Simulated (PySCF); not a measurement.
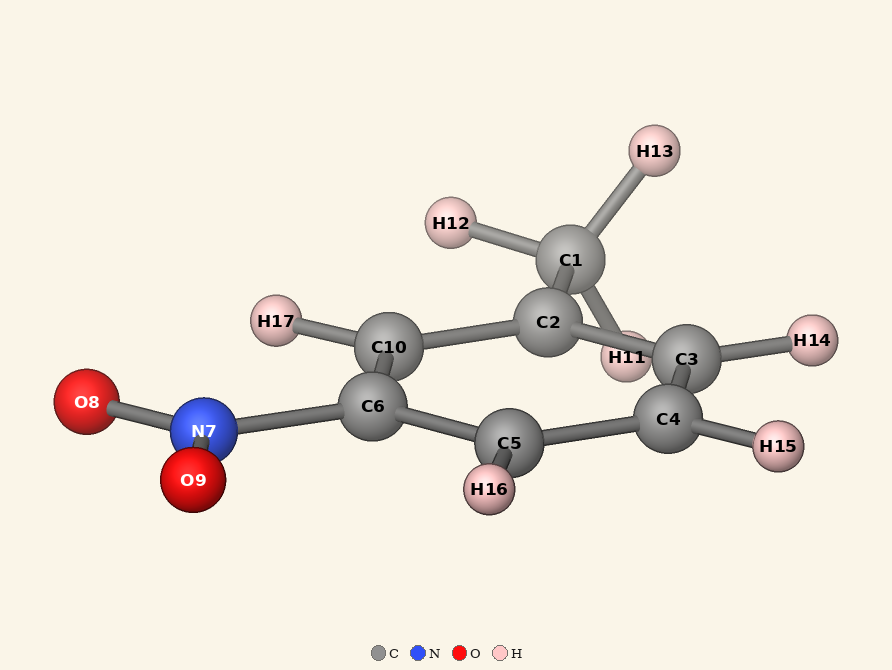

Distant atoms are faded towards the background colour. Computed geometry: PBE0-D3(BJ)/def2-SVP optimisation. No frequency run is at hand to confirm it as a minimum.

**What is the conformation of the ring C2–C3–C4–C5–C6–C10?**

It is planar. The Cremer–Pople amplitude Q is 0.00 Å.

**Give the torsion angles round the ring, beginning with the bond from its second to its third atom.**

0°, 0°, 0°, 0°, 0°, 0°.

Run time: the PBE0-D3(BJ)/def2-SVP geometry optimisation behind this (17 atoms in its input) took 60 s (wall time) on one thread of AMD EPYC 9R45, with a peak memory of 0.74 GiB. The host was shared with other jobs, which can slow a run.
